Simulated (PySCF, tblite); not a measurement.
# C₈H₇F₃: deprotonation, part 3 of 3

tblite 0.8.0 and PySCF 2.14.0. Atoms count from 0. Earlier steps stand in the parts before.

## 15. Vibrational analysis with GFN2-xTB

Job settings and geometry (Å):

```
{"job": {"kind": "ir", "xc": "GFN2-xTB", "basis": "xTB"}, "charge": -1, "multiplicity": 1}
C     -2.886669     0.176980     0.258382
C     -1.382667     0.124256     0.100818
C     -0.788496     0.982809    -0.860524
C      0.610916     0.818141    -0.922992
C      1.341150    -0.072985    -0.138481
C      2.813919    -0.197249    -0.239375
F      3.252471    -1.474417    -0.461283
F      3.484735     0.175024     0.896092
F      3.393761     0.528947    -1.219894
C      0.690553    -0.881089     0.791247
C     -0.683165    -0.773036     0.898968
H     -3.277809     1.072549    -0.220930
H     -3.353510    -0.692555    -0.214018
H     -3.180475     0.179095     1.311310
H      1.171388     1.427495    -1.632867
H      1.256356    -1.572844     1.406949
H     -1.206373    -1.399869     1.620854
```

Standard output:

```text
mode    cm-1     km/mol
  1       9.5      2.74
  2      51.4      0.14
  3      67.4      0.10
  4     155.6      1.08
  5     188.1      4.09
  6     294.8      4.62
  7     303.7      6.39
  8     316.6      1.37
  9     363.8      0.53
 10     381.1      7.17
 11     434.2      6.75
 12     509.2      1.07
 13     522.5      0.05
 14     559.3     23.36
 15     600.0      1.56
 16     666.9      0.04
 17     688.9      0.78
 18     784.4      6.82
 19     817.4      3.32
 20     851.5      7.04
 21     890.8      2.78
 22     933.7    340.05
 23     968.7    259.16
 24     983.3      6.78
 25    1004.0    104.62
 26    1021.9      7.26
 27    1072.9    147.06
 28    1151.0     12.71
 29    1197.2      5.54
 30    1227.0    225.93
 31    1240.6     18.11
 32    1284.4     28.21
 33    1371.5      2.95
 34    1384.5      4.67
 35    1410.7     13.60
 36    1498.8      0.38
 37    1507.8      0.34
 38    1524.9      9.93
 39    1543.4     14.66
 40    2931.3    103.76
 41    2932.3    128.42
 42    2948.7    250.23
 43    2954.8    105.05
 44    3003.1    156.30
 45    3018.1     48.77
ZPE 296.504  H(298)-E 326.367  G(298)-E 201.711 kJ/mol  S 418.10 J/(mol K)
```

The strongest bands and the atoms that carry them (share of the mass-weighted mode):

```csv
cm⁻¹,km/mol,atoms
934,340.1,"C5 75 %, F7 11 %"
969,259.2,"C5 46 %, C2 19 %"
1073,147.1,"C5 31 %, C9 13 %, C3 12 %"
1227,225.9,"C4 33 %, C5 32 %"
2932,128.4,"H16 35 %, H12 34 %, H13 21 %"
2949,250.2,H14 88 %
2955,105.0,"H13 66 %, H12 18 %"
3003,156.3,H15 89 %
```

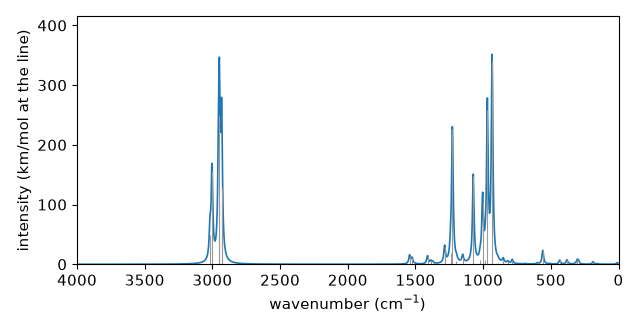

The infrared spectrum from these modes, unscaled. Lines are broadened to a width of 14 cm⁻¹ (Lorentzian).

## 16. Relaxing the molecule at PBE0-D3(BJ)/ma-def2-SVP

This step treats C8H6F3−, `Cc1[c-]cc(C(F)(F)F)cc1`.

Settings changed since step 15:

```diff
@@ -1,2 +1,2 @@
-{"job": {"kind": "ir", "xc": "GFN2-xTB", "basis": "xTB"}, "charge": -1, "multiplicity": 1}
+{"job": {"xc": "PBE0", "basis": "ma-def2-SVP", "d3": "d3bj", "grid": 1, "kind": "geom"}, "charge": -1, "multiplicity": 1}
 C     -2.886669     0.176980     0.258382
```

Standard output:

```text
step   0  E = -606.91779126  max force = 0.022291
step   1  E = -606.91963723  max force = 0.008140
step   2  E = -606.91973181  max force = 0.002205
step   3  E = -606.91979244  max force = 0.001122
step   4  E = -606.91980927  max force = 0.000951
step   5  E = -606.91982198  max force = 0.000371
optimisation converged
```

Run time: 2.6 min. Hardware: 1 thread of Arm Neoverse V1, shared host; peak memory 1.1 GiB.

Relaxation path:

```csv
step,energy from step 0 (eV),largest force component (eV/Å)
0,0.0000,1.1462
1,-0.0502,0.4186
2,-0.0528,0.1134
3,-0.0545,0.0577
4,-0.0549,0.0489
5,-0.0553,0.0191
```

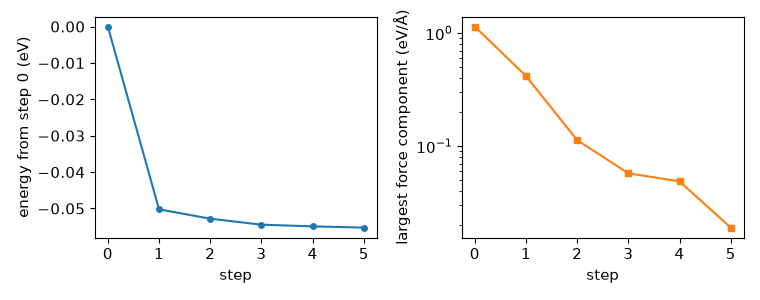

Energy and force, step by step.

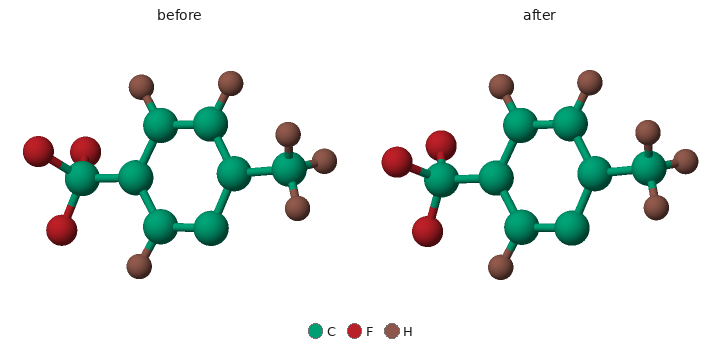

The geometry before (left) and after (right).

Distances of close pairs at the start and the end, largest changes first:

| bond | before (Å) | after (Å) | change (Å) |
| --- | --- | --- | --- |
| C1–C10 | 1.390 | 1.408 | +0.019 |
| C0–H13 | 1.093 | 1.105 | +0.012 |
| C0–H12 | 1.094 | 1.106 | +0.012 |
| C3–C4 | 1.394 | 1.406 | +0.012 |
| C5–F6 | 1.368 | 1.357 | -0.011 |
| C0–H11 | 1.088 | 1.099 | +0.011 |
| C5–F7 | 1.370 | 1.361 | -0.009 |
| C10–H16 | 1.090 | 1.099 | +0.009 |

The end geometry stands in the next job.

```
                         at the end point                value
  point group (found at 0.08 Å tolerance)                   C1
rotational constants (GHz, main isotopes)  2.842, 0.630, 0.569
```

## 17. Single point (C₈H₆F₃−, Cc1[c-]cc(C(F)(F)F)cc1): wB97X-D3(BJ)/ma-def2-SVP

Geometry: PBE0-D3(BJ)/ma-def2-SVP.

Job settings and geometry (Å):

```
{"job": {"kind": "sp", "xc": "wB97X", "basis": "ma-def2-SVP", "d3": "d3bj", "grid": 2}, "charge": -1, "multiplicity": 1}
C     -2.895287     0.192921     0.303161
C     -1.396745     0.125464     0.107737
C     -0.790188     0.949653    -0.873423
C      0.609967     0.782567    -0.962028
C      1.356090    -0.106101    -0.168774
C      2.839125    -0.186566    -0.264470
F      3.305526    -1.461347    -0.253909
F      3.473366     0.419545     0.776133
F      3.344972     0.382524    -1.373299
C      0.706776    -0.901039     0.783545
C     -0.673098    -0.778087     0.909776
H     -3.277150     1.115718    -0.156015
H     -3.402535    -0.657613    -0.189724
H     -3.185453     0.169148     1.369373
H      1.174969     1.373731    -1.696275
H      1.269998    -1.598526     1.410025
H     -1.191643    -1.398772     1.653686
```

Standard output:

```text
coarse grid: 15672 points
cycle   1  E = -607.4062276505  dE =  2.146e+00  |g| = 1.012e+00  |ddm| = 8.928e+00
cycle   2  E = -607.4141889936  dE = -7.961e-03  |g| = 1.093e+00  |ddm| = 2.737e+01
cycle   3  E = -607.6352615599  dE = -2.211e-01  |g| = 7.892e-02  |ddm| = 1.759e+01
cycle   4  E = -607.6367355038  dE = -1.474e-03  |g| = 4.568e-02  |ddm| = 8.166e-01
cycle   5  E = -607.6373111385  dE = -5.756e-04  |g| = 9.290e-03  |ddm| = 4.698e-01
cycle   6  E = -607.6373449008  dE = -3.376e-05  |g| = 4.269e-03  |ddm| = 5.099e-01
cycle   7  E = -607.6373528271  dE = -7.926e-06  |g| = 1.030e-03  |ddm| = 2.564e-01
final grid: 156712 points
cycle   8  E = -607.7212802998  dE = -3.053e-05  |g| = 4.392e-03  |ddm| = 1.406e-01
cycle   9  E = -607.7212815477  dE = -1.248e-06  |g| = 3.852e-03  |ddm| = 4.001e-02
cycle  10  E = -607.7212838613  dE = -2.314e-06  |g| = 4.555e-04  |ddm| = 2.711e-02
cycle  11  E = -607.7212839118  dE = -5.046e-08  |g| = 1.782e-04  |ddm| = 1.451e-02
cycle  12  E = -607.7212839242  dE = -1.244e-08  |g| = 5.377e-05  |ddm| = 1.056e-02
cycle  13  E = -607.7212839257  dE = -1.499e-09  |g| = 2.107e-05  |ddm| = 3.192e-03
converged SCF energy = -607.7212839257
```

Run time: 22 s. Hardware: 1 thread of Arm Neoverse V1, shared host; peak memory 1.1 GiB.

## 18. Deprotonation: wB97X-D3(BJ)/ma-def2-SVP

This step combines the energies above: geometries from PBE0-D3(BJ)/ma-def2-SVP, zero-point and thermal terms from GFN2-xTB.

Job settings and geometry (Å):

```
{"job": {"kind": "ac", "geom": {"xc": "PBE0", "basis": "ma-def2-SVP", "d3": "d3bj", "grid": 1}, "level": {"xc": "wB97X", "basis": "ma-def2-SVP", "d3": "d3bj"}}, "charge": 0, "multiplicity": 1}
C     -2.912141     0.190271     0.249430
C     -1.419092     0.111703     0.124427
C     -0.725019     0.906421    -0.792769
C      0.659361     0.814457    -0.927728
C      1.374087    -0.082714    -0.137709
C      2.868027    -0.198883    -0.246818
F      3.252153    -1.465806    -0.472622
F      3.480914     0.185934     0.885835
F      3.367001     0.549176    -1.236960
C      0.697935    -0.883351     0.787592
C     -0.681642    -0.782719     0.914113
H     -3.311026     1.098081    -0.223752
H     -3.390668    -0.675947    -0.236713
H     -3.227624     0.185751     1.303437
H     -1.276716     1.614714    -1.416429
H      1.183944     1.442790    -1.649226
H      1.254959    -1.586318     1.411222
H     -1.201088    -1.411654     1.642316
```

Output (the driver's rows laid out field by field):

```text
deprotonation site by site, wB97X-D3(BJ)/ma-def2-SVP // PBE0-D3(BJ)/ma-def2-SVP

row 1
  formula                 C8H6F3
  charge                  -1
  multiplicity            1
  smiles                  [CH2-]c1ccc(C(F)(F)F)cc1
  kept                    yes
  pieces                  1
  point_group             C1
  atom                    0
  element                 C
  electronic              1580.49
  enthalpy                1546.89
  free_energy             1518.34
  share_gas               1.0

row 2
  formula                 C8H6F3
  charge                  -1
  multiplicity            1
  smiles                  C[C-]1C=C=C(C(F)(F)F)C=C1
  kept                    yes
  pieces                  1
  point_group             C1
  atom                    3
  element                 C
  electronic              1662.54
  enthalpy                1629.54
  free_energy             1596.99
  share_gas               1.664e-14

row 3
  formula                 C8H6F3
  charge                  -1
  multiplicity            1
  smiles                  Cc1[c-]cc(C(F)(F)F)cc1
  kept                    yes
  pieces                  1
  point_group             C1
  atom                    2
  element                 C
  electronic              1672.59
  enthalpy                1639.28
  free_energy             1606.41
  share_gas               3.722e-16
```

Wall time 15 min (1 thread of Arm Neoverse V1, shared host); peak memory 1.1 GiB.

Energy needed to remove a proton (kJ/mol, gas phase, 298 K for the thermal columns):

```
site                    product  electronic  enthalpy  free energy
  C0   [CH2-]c1ccc(C(F)(F)F)cc1      1580.5    1546.9       1518.3
  C3  C[C-]1C=C=C(C(F)(F)F)C=C1      1662.5    1629.5       1597.0
  C2     Cc1[c-]cc(C(F)(F)F)cc1      1672.6    1639.3       1606.4
```

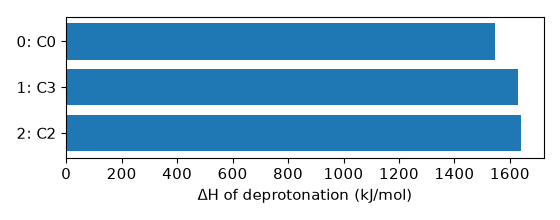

Energy needed to remove a proton, as enthalpies.

## 19. What came out

What follows sums up all 3 parts.

| quantity | value |
| --- | --- |
| strongest single infrared mode (GFN2-xTB) | 1026 cm⁻¹, 299 km/mol |
| zero-point energy (GFN2-xTB) | 80.4 kcal/mol |
| point group | C1 |
| rotational constants (main isotopes) | 2.81, 0.63, 0.56 GHz |
| surface potential, least and greatest | -0.75 V and 1.05 V |
| ΔH of deprotonation, C0 (wB97X-D3(BJ)/ma-def2-SVP) | 1546.9 kJ/mol |
| ΔH of deprotonation, C3 (wB97X-D3(BJ)/ma-def2-SVP) | 1629.5 kJ/mol |
| ΔH of deprotonation, C2 (wB97X-D3(BJ)/ma-def2-SVP) | 1639.3 kJ/mol |

In words: No mode is imaginary among the 48: a minimum at this level. The strongest single mode, at 1026 cm⁻¹, moves mainly C5. GFN2-xTB is a fitted tight-binding method: band positions and strengths are rough. Its intensities can rank the bands wrongly. Over 5 steps the energy fell by 0.042 eV; of the close pairs, C10–H17 changed most, 1.080 to 1.093 Å (PBE0/ma-def2-SVP). At wB97X-D3(BJ)/ma-def2-SVP the ΔH of deprotonation runs from 1546.9 kJ/mol (C0) to 1639.3 kJ/mol (C2).
